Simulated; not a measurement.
# CH6BFOSn: single point in a Gaussian basis from a Python script

A script is to give a single point in a Gaussian basis; the system is CH6BFOSn. SMILES: [BH2][Sn]([CH3])([OH])[F].

All numbers are computed with an electronic-structure code through its Python package. Level of theory: MP2/def2-SVPD.

## Step 1: The system

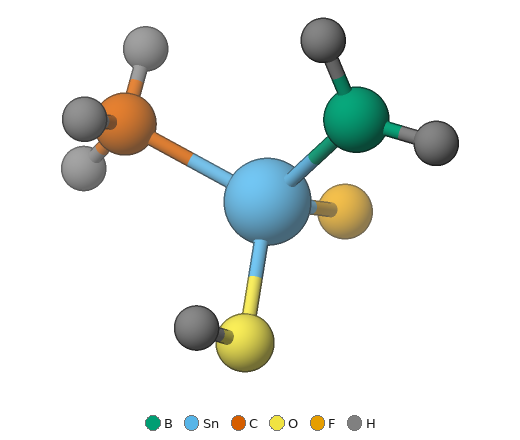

The starting structure, viewed from a chosen angle; boron teal, tin blue, carbon orange, oxygen yellow, fluorine amber, hydrogen grey.

ch6bfosn.xyz, read by the script:

```xyz
11

B     0.75520    1.17580    1.49460
Sn    0.62410   -0.03840   -0.34250
C    -1.44590   -0.25790   -0.96880
O     1.47160   -1.80740    0.04590
F     1.64590    0.80740   -1.78020
H     1.74630    1.48040    1.98580
H    -0.26500    1.64570    1.95460
H    -1.80680    0.75640   -1.17670
H    -1.98670   -0.72870   -0.10000
H    -1.45530   -0.88620   -1.84470
H     0.78200   -2.20400    0.75250
```

## Step 2: The code

Input file energy_ch6bfosn.py:

```python
import json
import warnings

import dft as az


def main() -> None:
    warnings.simplefilter("ignore", az.DeckWarning)

    system = az.Crystal.molecule_from_extxyz("ch6bfosn.xyz")

    base = (
        system.calculation()
        .basis(gaussian="def2-SVPD")
        .correlation("mp2")
    )
    trace = []
    res = base.session().plan().execute(on_event=trace.append)
    summary = res.report
    for event in trace:
        if event["event"] == "mean_field_evaluation" and event["data"]["evaluation"] <= 25:
            print("pass {evaluation:3d}  E = {energy_ev:.6f} eV  gradient {gradient_ev:.1e}".format(**event["data"]))

    print("reference energy %16.6f eV" % summary["reference_energy_ev"])
    print("total energy     %16.6f eV" % summary["free_energy_ev"])
    print("occupied (up, down):", summary["n_occupied"], " virtual:", summary["n_virtual"], " frozen:", summary["n_frozen"])

    parts = summary["correlation"]
    for name in ("random_phase", "coupled_cluster", "perturbative"):
        if name in parts:
            print(f"{name:16s} {parts[name]['energy']['hartree']:12.7f} Ha")
    if "second_order" in parts:
        pair = parts["second_order"]
        print(f"MP2 same spin {pair['same_spin']['hartree']:.7f} Ha, opposite spin {pair['opposite_spin']['hartree']:.7f} Ha")
    with open("ch6bfosn.json", "w") as handle:
        json.dump({k: summary[k] for k in ("free_energy_ev", "reference_energy_ev", "n_occupied", "n_virtual")}, handle, indent=1)


if __name__ == "__main__":
    main()
```

## Step 3: The input behind the calls

The package turns the script's settings into the engine's input:

```yaml
crystal:
  periodic: [false, false, false]
  atoms:
    - { symbol: B, position_ang: [0.7552, 1.1758, 1.4946] }
    - { symbol: Sn, position_ang: [0.6241, -0.0384, -0.3425] }
    - { symbol: C, position_ang: [-1.4459, -0.2579, -0.9688] }
    - { symbol: O, position_ang: [1.4716, -1.8074, 0.0459] }
    - { symbol: F, position_ang: [1.6459, 0.8074, -1.7802] }
    - { symbol: H, position_ang: [1.7463, 1.4804, 1.9858] }
    - { symbol: H, position_ang: [-0.265, 1.6457, 1.9546] }
    - { symbol: H, position_ang: [-1.8068, 0.7564, -1.1767] }
    - { symbol: H, position_ang: [-1.9867, -0.7287, -0.1] }
    - { symbol: H, position_ang: [-1.4553, -0.8862, -1.8447] }
    - { symbol: H, position_ang: [0.782, -2.204, 0.7525] }
basis:
  gaussian:
    orbitals: def2-SVPD
correlation:
  method: mp2
```

## Step 4: Launch

Launch:

```sh
> python energy_ch6bfosn.py
```

The program printed:

```text
pass   1  E = -12334.614394 eV  gradient 5.1e+01
pass   2  E = -12334.697905 eV  gradient 5.1e+01
pass   3  E = -12337.787482 eV  gradient 3.9e+01
pass   4  E = -12340.352828 eV  gradient 4.3e+00
pass   5  E = -12340.418986 eV  gradient 1.7e+00
pass   6  E = -12340.427896 eV  gradient 4.0e-01
pass   7  E = -12340.427986 eV  gradient 4.0e-01
pass   8  E = -12340.436435 eV  gradient 4.1e-01
pass   9  E = -12340.437110 eV  gradient 1.3e-01
pass  10  E = -12340.437205 eV  gradient 1.1e-04
pass  11  E = -12340.437205 eV  gradient 1.5e-03
pass  12  E = -12340.437205 eV  gradient 2.7e-06
pass  13  E = -12340.437205 eV  gradient 1.4e-05
pass  14  E = -12340.437205 eV  gradient 1.0e-06
pass  15  E = -12340.437205 eV  gradient 1.0e-06
reference energy    -12340.437205 eV
total energy        -12361.317424 eV
occupied (up, down): [20, 20]  virtual: [138, 138]  frozen: 8
MP2 same spin -0.1916577 Ha, opposite spin -0.5756762 Ha
```

It took 9.2 s on 1 thread of Arm Neoverse V1, shared host; peak memory 0.48 GiB.

It wrote ch6bfosn.json:

```json
{
 "free_energy_ev": -12361.317423703178,
 "reference_energy_ev": -12340.437204821807,
 "n_occupied": [
  20,
  20
 ],
 "n_virtual": [
  138,
  138
 ]
}
```

## Step 5: Size and end state of the run

The report of the run holds:

```
                              item         value
                 SCF cycles in all            15
orbitals (without the frozen core)           158
                 total energy (eV)  -12361.31742
```

## Step 6: Summary of results

| quantity | value |
| --- | --- |
| total energy | -12361.3174 eV |

The run converged in 15 cycles with 158 orbitals. Reading the output:
- Total energies depend on the basis set; only differences at equal settings carry meaning.
- The geometry is a force-field or estimated start, not a minimum of this method, and the basis set is short of its limit.
- def2 sets replace the cores of elements past krypton by effective core potentials.
- Early passes use coarser integrals and grids, so their energies can't be compared with the last.
